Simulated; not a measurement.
# Nudged elastic band, with input and output: HfH$_{4}$Cl$_{2}$O$_{3}$ (part 1 of 2)

- system: HfH$_{4}$Cl$_{2}$O$_{3}$
- method: RKS PBE0/def2-SVP

The run did not end well. It belongs to a series of runs on one base structure; here: band between the two ends.

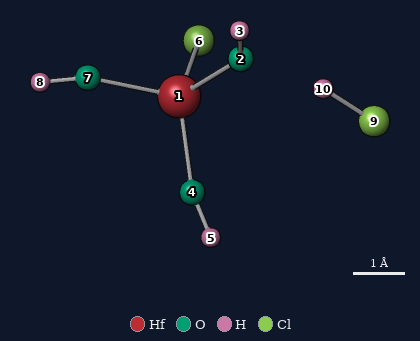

The structure as given in the input (ball-and-stick view, seen at a tilt; atoms are numbered from 1 in the order of the input). Sticks mark near contacts. Bond lengths as drawn: Cl–H 1.32 Å, Cl–Hf 2.38 Å, Hf–O 1.91 to 1.97 Å and H–O 0.96 Å.

Input:
```yaml
crystal:
  periodic: [false, false, false]
  atoms:
    - { symbol: Hf, position_ang: [-0.263943, -0.169415, 0.000194] }
    - { symbol: O, position_ang: [-0.249205, 0.296325, 1.91614] }
    - { symbol: H, position_ang: [-0.643889, 0.019669, 2.746848] }
    - { symbol: O, position_ang: [1.52227, -0.38555, -0.638931] }
    - { symbol: H, position_ang: [2.459933, -0.306282, -0.808776] }
    - { symbol: Cl, position_ang: [-1.410688, 1.511477, -1.224838] }
    - { symbol: O, position_ang: [-1.223106, -1.812705, -0.182764] }
    - { symbol: H, position_ang: [-1.484619, -2.686787, -0.468448] }
    - { symbol: Cl, position_ang: [1.750912, 2.586706, 1.835815] }
    - { symbol: H, position_ang: [0.863534, 1.65046, 2.099461] }
basis:
  gaussian: { orbitals: def2-SVP }
hamiltonian:
  xc: pbe0
neb:
  order_check: false
  images: 7
  f_tol: 0.05
  max_iterations: 60
  optimiser: lbfgs
  climbing: immediate
  final_atoms:
    - { symbol: Hf, position_ang: [0.06542627, 0.45703668, -0.04858111] }
    - { symbol: O, position_ang: [0.59586385, -0.12691644, 2.16777105] }
    - { symbol: H, position_ang: [-0.13468486, -0.72839752, 2.38410757] }
    - { symbol: O, position_ang: [1.77177627, -0.17327259, -0.61868161] }
    - { symbol: H, position_ang: [2.56001031, -0.63284517, -0.90122013] }
    - { symbol: Cl, position_ang: [-1.02141842, 0.96837268, -2.10122046] }
    - { symbol: O, position_ang: [-1.21057044, -0.92279698, 0.53959345] }
    - { symbol: H, position_ang: [-1.90456882, -1.37964794, 0.05679183] }
    - { symbol: Cl, position_ang: [0.0458392, 2.62039871, 1.01798237] }
    - { symbol: H, position_ang: [0.55352565, 0.62196656, 2.77815805] }
  initial_path:
    images:
      - { positions_ang: [[-0.263943, -0.169415, 0.000194], [-0.249205, 0.296325, 1.91614], [-0.643889, 0.019669, 2.746848], [1.52227, -0.38555, -0.638931], [2.459933, -0.306282, -0.808776], [-1.410688, 1.511477, -1.224838], [-1.223106, -1.812705, -0.182764], [-1.484619, -2.686787, -0.468448], [1.750912, 2.586706, 1.835815], [0.863534, 1.65046, 2.099461]] }
      - { positions_ang: [[-0.19785936, -0.13058985, 0.00064005], [-0.186356, 0.23326517, 2.0424244], [-0.7088921, -0.04502665, 2.75162649], [1.62964247, -0.29146727, -0.6514709], [2.41458658, -0.46978954, -0.80237885], [-1.36044686, 1.63566465, -1.13993234], [-1.1564408, -1.79201035, -0.29845629], [-1.46479186, -2.56056234, -0.31676173], [1.57095701, 2.55916456, 1.58454936], [0.78079993, 1.56524962, 2.10446081]] }
      - { positions_ang: [[-0.13177573, -0.0917647, 0.0010861], [-0.12350699, 0.17020533, 2.1687088], [-0.7738952, -0.10972231, 2.75640499], [1.73701494, -0.19738454, -0.6640108], [2.36924016, -0.63329707, -0.79598171], [-1.31020572, 1.75985231, -1.05502668], [-1.08977561, -1.77131569, -0.41414857], [-1.44496473, -2.43433767, -0.16507547], [1.39100202, 2.53162312, 1.33328372], [0.69806585, 1.48003923, 2.10946062]] }
      - { positions_ang: [[-0.06569209, -0.05293955, 0.00153216], [-0.06065799, 0.1071455, 2.2949932], [-0.8388983, -0.17441796, 2.76118348], [1.84438742, -0.10330181, -0.6765507], [2.32389374, -0.79680461, -0.78958456], [-1.25996458, 1.88403996, -0.97012103], [-1.02311041, -1.75062104, -0.52984086], [-1.42513759, -2.30811301, -0.0133892], [1.21104702, 2.50408167, 1.08201809], [0.61533178, 1.39482885, 2.11446043]] }
      - { positions_ang: [[0.00039154, -0.0141144, 0.00197821], [0.00219101, 0.04408567, 2.42127759], [-0.9039014, -0.23911362, 2.76596197], [1.95175989, -0.00921908, -0.6890906], [2.27854732, -0.96031215, -0.78318741], [-1.20972343, 2.00822762, -0.88521537], [-0.95644521, -1.72992639, -0.64553315], [-1.40531045, -2.18188835, 0.13829706], [1.03109203, 2.47654023, 0.83075245], [0.5325977, 1.30961846, 2.11946024]] }
      - { positions_ang: [[0.01665022, 0.10367337, -0.01066162], [0.15060922, 0.00133514, 2.35790096], [-0.71159726, -0.36143459, 2.67049837], [1.90676398, -0.05023246, -0.67148835], [2.34891306, -0.8784454, -0.81269559], [-1.16264718, 1.74826388, -1.18921664], [-1.01997652, -1.52814403, -0.3492515], [-1.53012504, -1.98132825, 0.11792075], [0.78477882, 2.51250485, 0.87755993], [0.53782969, 1.13770549, 2.28413469]] }
      - { positions_ang: [[0.03290891, 0.22146114, -0.02330145], [0.29902743, -0.04141539, 2.29452432], [-0.51929313, -0.48375557, 2.57503477], [1.86176808, -0.09124583, -0.65388611], [2.41927881, -0.79657866, -0.84220377], [-1.11557093, 1.48830015, -1.49321791], [-1.08350783, -1.32636168, -0.05296985], [-1.65493964, -1.78076814, 0.09754445], [0.53846562, 2.54846947, 0.92436741], [0.54306168, 0.96579251, 2.44880914]] }
      - { positions_ang: [[0.04916759, 0.33924891, -0.03594128], [0.44744564, -0.08416591, 2.23114769], [-0.326989, -0.60607654, 2.47957117], [1.81677217, -0.13225921, -0.63628386], [2.48964456, -0.71471191, -0.87171195], [-1.06849467, 1.22833641, -1.79721919], [-1.14703914, -1.12457933, 0.2433118], [-1.77975423, -1.58020804, 0.07716814], [0.29215241, 2.58443409, 0.97117489], [0.54829367, 0.79387954, 2.61348359]] }
      - { positions_ang: [[0.06542627, 0.45703668, -0.04858111], [0.59586385, -0.12691644, 2.16777105], [-0.13468486, -0.72839752, 2.38410757], [1.77177627, -0.17327259, -0.61868161], [2.56001031, -0.63284517, -0.90122013], [-1.02141842, 0.96837268, -2.10122046], [-1.21057044, -0.92279698, 0.53959345], [-1.90456882, -1.37964794, 0.05679183], [0.0458392, 2.62039871, 1.01798237], [0.55352565, 0.62196656, 2.77815805]] }
```

Launched with:
```bash
dft run input.yaml --threads 4 --pin off --max-ram 5120MiB --backend cpu --events-out ev --progress --plain --runs-dir out
```

What the program printed:
```
Engine: dft, aarch64-unknown-linux-gnu
Functional definition: PBE0
  parameter a = 0.25
  parameter kappa = 0.804
  parameter beta = 0.06672455060314922
  exchange = (1 - a)*pbe_x(kappa = kappa, mu = beta*pi^2/3) + a*exact_x
  correlation = pbe_c(beta = beta)
1315 factors; integrals over basis functions are off by at most 4.0e-4 eV
mean field evaluation 1: about -32525.5395 eV, gradient 8.6e1 eV
mean field evaluation 2: about -32480.3529 eV, gradient 1.8e2 eV
mean field evaluation 4: about -32538.3890 eV, gradient 6.0e0 eV
mean field evaluation 8: about -32538.5096 eV, gradient 4.4e-1 eV
mean field evaluation 16: about -32538.5101 eV, gradient 3.9e-5 eV
mean field -32538.51008162 eV, -1195.7681901054 hartree, gradient 3.7e-5 eV, S^2 0.000000; 0 other end points of the search recorded, 0 dependent functions left out
the calculation of the forces begins
reference -32538.51014268 eV, -1195.7681923492 hartree; 37, 37 occupied and 93, 93 virtual orbitals, 1315 factors
1317 factors; integrals over basis functions are off by at most 1.0e-3 eV
mean field evaluation 32: about -32539.3857 eV, gradient 9.0e-4 eV
mean field -32539.38572739 eV, -1195.8003694938 hartree, gradient 3.1e-5 eV, S^2 0.000000; 0 other end points of the search recorded, 0 dependent functions left out
[... from here on the field's lines of each further geometry are left out, up to the last ...]
NEB iter   1: max|band force component| = 1.983e1 eV/Å  barrier→ = 3.4102 eV  barrier← = 4.2859 eV  CI = image 2  Δτ_max = 0.2000 Å  (263 SCF iters)
NEB iter   2: max|band force component| = 8.977e0 eV/Å  barrier→ = 2.8752 eV  barrier← = 3.7509 eV  CI = image 4  Δτ_max = 0.1794 Å  (249 SCF iters)
NEB iter   3: max|band force component| = 5.474e0 eV/Å  barrier→ = 2.2509 eV  barrier← = 3.1265 eV  CI = image 4  Δτ_max = 0.0432 Å  (241 SCF iters)
NEB iter   4: max|band force component| = 2.411e0 eV/Å  barrier→ = 2.0149 eV  barrier← = 2.8905 eV  CI = image 4  Δτ_max = 0.0463 Å  (221 SCF iters)
NEB iter   5: max|band force component| = 1.967e0 eV/Å  barrier→ = 1.5235 eV  barrier← = 2.3992 eV  CI = image 4  Δτ_max = 0.1494 Å  (219 SCF iters)
NEB iter   6: max|band force component| = 2.778e0 eV/Å  barrier→ = 0.5887 eV  barrier← = 1.4644 eV  CI = image 4  Δτ_max = 0.0525 Å  (232 SCF iters)
NEB iter   7: max|band force component| = 1.858e0 eV/Å  barrier→ = 0.5089 eV  barrier← = 1.3845 eV  CI = image 4  Δτ_max = 0.0147 Å  (219 SCF iters)
NEB iter   8: max|band force component| = 9.716e-1 eV/Å  barrier→ = 0.4721 eV  barrier← = 1.3478 eV  CI = image 4  Δτ_max = 0.0386 Å  (226 SCF iters)
NEB iter   9: max|band force component| = 8.181e-1 eV/Å  barrier→ = 0.3711 eV  barrier← = 1.2468 eV  CI = image 4  Δτ_max = 0.0578 Å  (220 SCF iters)
NEB iter  10: max|band force component| = 1.200e0 eV/Å  barrier→ = 0.2715 eV  barrier← = 1.1472 eV  CI = image 3  Δτ_max = 0.0228 Å  (219 SCF iters)
NEB iter  11: max|band force component| = 1.059e0 eV/Å  barrier→ = 0.2574 eV  barrier← = 1.1331 eV  CI = image 3  Δτ_max = 0.0107 Å  (218 SCF iters)
NEB iter  12: max|band force component| = 7.475e-1 eV/Å  barrier→ = 0.2513 eV  barrier← = 1.1269 eV  CI = image 3  Δτ_max = 0.0650 Å  (228 SCF iters)
NEB iter  13: max|band force component| = 7.098e-1 eV/Å  barrier→ = 0.2332 eV  barrier← = 1.1089 eV  CI = image 3  Δτ_max = 0.0607 Å  (219 SCF iters)
NEB iter  14: max|band force component| = 9.448e-1 eV/Å  barrier→ = 0.2144 eV  barrier← = 1.0900 eV  CI = image 3  Δτ_max = 0.0166 Å  (223 SCF iters)
NEB iter  15: max|band force component| = 8.321e-1 eV/Å  barrier→ = 0.2039 eV  barrier← = 1.0796 eV  CI = image 3  Δτ_max = 0.0074 Å  (224 SCF iters)
NEB iter  16: max|band force component| = 4.856e-1 eV/Å  barrier→ = 0.2002 eV  barrier← = 1.0759 eV  CI = image 3  Δτ_max = 0.0229 Å  (227 SCF iters)
NEB iter  17: max|band force component| = 3.881e-1 eV/Å  barrier→ = 0.1935 eV  barrier← = 1.0692 eV  CI = image 3  Δτ_max = 0.0245 Å  (220 SCF iters)
NEB iter  18: max|band force component| = 6.480e-1 eV/Å  barrier→ = 0.1842 eV  barrier← = 1.0599 eV  CI = image 3  Δτ_max = 0.0111 Å  (224 SCF iters)
NEB iter  19: max|band force component| = 5.223e-1 eV/Å  barrier→ = 0.1797 eV  barrier← = 1.0553 eV  CI = image 3  Δτ_max = 0.0078 Å  (228 SCF iters)
NEB iter  20: max|band force component| = 3.917e-1 eV/Å  barrier→ = 0.1761 eV  barrier← = 1.0517 eV  CI = image 3  Δτ_max = 0.0249 Å  (227 SCF iters)
NEB iter  21: max|band force component| = 5.963e-1 eV/Å  barrier→ = 0.1638 eV  barrier← = 1.0395 eV  CI = image 3  Δτ_max = 0.0089 Å  (220 SCF iters)
NEB iter  22: max|band force component| = 3.726e-1 eV/Å  barrier→ = 0.1593 eV  barrier← = 1.0349 eV  CI = image 3  Δτ_max = 0.0205 Å  (226 SCF iters)
NEB iter  23: max|band force component| = 6.382e-1 eV/Å  barrier→ = 0.1497 eV  barrier← = 1.0254 eV  CI = image 3  Δτ_max = 0.0094 Å  (225 SCF iters)
NEB iter  24: max|band force component| = 6.211e-1 eV/Å  barrier→ = 0.1466 eV  barrier← = 1.0222 eV  CI = image 3  Δτ_max = 0.0028 Å  (226 SCF iters)
NEB iter  25: max|band force component| = 3.776e-1 eV/Å  barrier→ = 0.1444 eV  barrier← = 1.0201 eV  CI = image 3  Δτ_max = 0.0252 Å  (230 SCF iters)
NEB iter  26: max|band force component| = 7.310e-1 eV/Å  barrier→ = 0.1263 eV  barrier← = 1.0019 eV  CI = image 3  Δτ_max = 0.0111 Å  (222 SCF iters)
NEB iter  27: max|band force component| = 5.506e-1 eV/Å  barrier→ = 0.1220 eV  barrier← = 0.9977 eV  CI = image 3  Δτ_max = 0.0073 Å  (227 SCF iters)
NEB iter  28: max|band force component| = 2.306e-1 eV/Å  barrier→ = 0.1183 eV  barrier← = 0.9939 eV  CI = image 3  Δτ_max = 0.0133 Å  (230 SCF iters)
NEB iter  29: max|band force component| = 2.908e-1 eV/Å  barrier→ = 0.1087 eV  barrier← = 0.9843 eV  CI = image 3  Δτ_max = 0.0056 Å  (225 SCF iters)
NEB iter  30: max|band force component| = 1.859e-1 eV/Å  barrier→ = 0.1055 eV  barrier← = 0.9811 eV  CI = image 3  Δτ_max = 0.0156 Å  (227 SCF iters)
NEB iter  31: max|band force component| = 5.882e-1 eV/Å  barrier→ = 0.0910 eV  barrier← = 0.9666 eV  CI = image 3  Δτ_max = 0.0090 Å  (226 SCF iters)
NEB iter  32: max|band force component| = 2.182e-1 eV/Å  barrier→ = 0.0875 eV  barrier← = 0.9631 eV  CI = image 3  Δτ_max = 0.0102 Å  (228 SCF iters)
NEB iter  33: max|band force component| = 2.883e-1 eV/Å  barrier→ = 0.0810 eV  barrier← = 0.9567 eV  CI = image 3  Δτ_max = 0.0058 Å  (230 SCF iters)
NEB iter  34: max|band force component| = 1.915e-1 eV/Å  barrier→ = 0.0783 eV  barrier← = 0.9540 eV  CI = image 3  Δτ_max = 0.0123 Å  (228 SCF iters)
NEB iter  35: max|band force component| = 4.633e-1 eV/Å  barrier→ = 0.0698 eV  barrier← = 0.9454 eV  CI = image 3  Δτ_max = 0.0080 Å  (224 SCF iters)
NEB iter  36: max|band force component| = 2.082e-1 eV/Å  barrier→ = 0.0673 eV  barrier← = 0.9429 eV  CI = image 3  Δτ_max = 0.0080 Å  (233 SCF iters)
NEB iter  37: max|band force component| = 3.235e-1 eV/Å  barrier→ = 0.0630 eV  barrier← = 0.9386 eV  CI = image 3  Δτ_max = 0.0061 Å  (231 SCF iters)
NEB iter  38: max|band force component| = 2.054e-1 eV/Å  barrier→ = 0.0609 eV  barrier← = 0.9365 eV  CI = image 3  Δτ_max = 0.0171 Å  (209 SCF iters)
NEB iter  39: max|band force component| = 7.082e-1 eV/Å  barrier→ = 0.0575 eV  barrier← = 0.9332 eV  CI = image 2  Δτ_max = 0.0116 Å  (225 SCF iters)
NEB iter  40: max|band force component| = 3.162e-1 eV/Å  barrier→ = 0.0570 eV  barrier← = 0.9326 eV  CI = image 2  Δτ_max = 0.0121 Å  (217 SCF iters)
NEB iter  41: max|band force component| = 2.931e-1 eV/Å  barrier→ = 0.0561 eV  barrier← = 0.9317 eV  CI = image 2  Δτ_max = 0.0615 Å  (216 SCF iters)
NEB iter  42: max|band force component| = 9.478e-1 eV/Å  barrier→ = 0.0519 eV  barrier← = 0.9275 eV  CI = image 2  Δτ_max = 0.0160 Å  (221 SCF iters)
NEB iter  43: max|band force component| = 2.409e-1 eV/Å  barrier→ = 0.0513 eV  barrier← = 0.9269 eV  CI = image 2  Δτ_max = 0.0083 Å  (232 SCF iters)
NEB iter  44: max|band force component| = 3.728e-1 eV/Å  barrier→ = 0.0506 eV  barrier← = 0.9262 eV  CI = image 2  Δτ_max = 0.0062 Å  (229 SCF iters)
NEB iter  45: max|band force component| = 2.080e-1 eV/Å  barrier→ = 0.0502 eV  barrier← = 0.9259 eV  CI = image 2  Δτ_max = 0.0153 Å  (198 SCF iters)
NEB iter  46: max|band force component| = 4.686e-1 eV/Å  barrier→ = 0.0488 eV  barrier← = 0.9244 eV  CI = image 2  Δτ_max = 0.0088 Å  (221 SCF iters)
NEB iter  47: max|band force component| = 1.869e-1 eV/Å  barrier→ = 0.0484 eV  barrier← = 0.9241 eV  CI = image 2  Δτ_max = 0.0087 Å  (194 SCF iters)
NEB iter  48: max|band force component| = 3.923e-1 eV/Å  barrier→ = 0.0476 eV  barrier← = 0.9232 eV  CI = image 2  Δτ_max = 0.0069 Å  (214 SCF iters)
NEB iter  49: max|band force component| = 1.820e-1 eV/Å  barrier→ = 0.0472 eV  barrier← = 0.9229 eV  CI = image 2  Δτ_max = 0.0090 Å  (183 SCF iters)
NEB iter  50: max|band force component| = 3.479e-1 eV/Å  barrier→ = 0.0463 eV  barrier← = 0.9220 eV  CI = image 2  Δτ_max = 0.0067 Å  (216 SCF iters)
NEB iter  51: max|band force component| = 1.805e-1 eV/Å  barrier→ = 0.0460 eV  barrier← = 0.9217 eV  CI = image 2  Δτ_max = 0.0103 Å  (183 SCF iters)
NEB iter  52: max|band force component| = 4.071e-1 eV/Å  barrier→ = 0.0450 eV  barrier← = 0.9207 eV  CI = image 2  Δτ_max = 0.0074 Å  (215 SCF iters)
NEB iter  53: max|band force component| = 1.739e-1 eV/Å  barrier→ = 0.0447 eV  barrier← = 0.9204 eV  CI = image 2  Δτ_max = 0.0064 Å  (184 SCF iters)
NEB iter  54: max|band force component| = 2.691e-1 eV/Å  barrier→ = 0.0441 eV  barrier← = 0.9197 eV  CI = image 2  Δτ_max = 0.0053 Å  (192 SCF iters)
NEB iter  55: max|band force component| = 1.712e-1 eV/Å  barrier→ = 0.0438 eV  barrier← = 0.9194 eV  CI = image 2  Δτ_max = 0.0116 Å  (183 SCF iters)
NEB iter  56: max|band force component| = 4.132e-1 eV/Å  barrier→ = 0.0427 eV  barrier← = 0.9183 eV  CI = image 2  Δτ_max = 0.0076 Å  (215 SCF iters)
NEB iter  57: max|band force component| = 1.597e-1 eV/Å  barrier→ = 0.0424 eV  barrier← = 0.9180 eV  CI = image 2  Δτ_max = 0.0048 Å  (176 SCF iters)
NEB iter  58: max|band force component| = 2.145e-1 eV/Å  barrier→ = 0.0419 eV  barrier← = 0.9175 eV  CI = image 2  Δτ_max = 0.0044 Å  (189 SCF iters)
NEB iter  59: max|band force component| = 1.565e-1 eV/Å  barrier→ = 0.0416 eV  barrier← = 0.9173 eV  CI = image 2  Δτ_max = 0.0123 Å  (176 SCF iters)
the calculation of the forces begins
reference -32539.21778436 eV, -1195.7941977012 hartree; 37, 37 occupied and 93, 93 virtual orbitals, 1317 factors
these checks for a lower state are left out or cut short: starts, cluster_reference, orbital_swaps, neighbouring_geometries, increment
1317 factors; integrals over basis functions are off by at most 9.5e-4 eV
mean field -32539.33811796 eV, -1195.7986198797 hartree, gradient 1.6e-5 eV, S^2 0.000000; 0 other end points of the search recorded, 0 dependent functions left out
the calculation of the forces begins
reference -32539.33818082 eV, -1195.7986221894 hartree; 37, 37 occupied and 93, 93 virtual orbitals, 1317 factors
NEB iter  60: max|band force component| = 4.228e-1 eV/Å  barrier→ = 0.0404 eV  barrier← = 0.9160 eV  CI = image 2  Δτ_max = 0.0075 Å  (215 SCF iters)
```

Run time: a run of the PBE0/def2-SVP path search behind this (10 atoms in its input) lasted 21 min of wall time on 4 threads of Arm Neoverse V1, with a peak memory of 0.36 GiB. The host was shared, and the program was a development build.
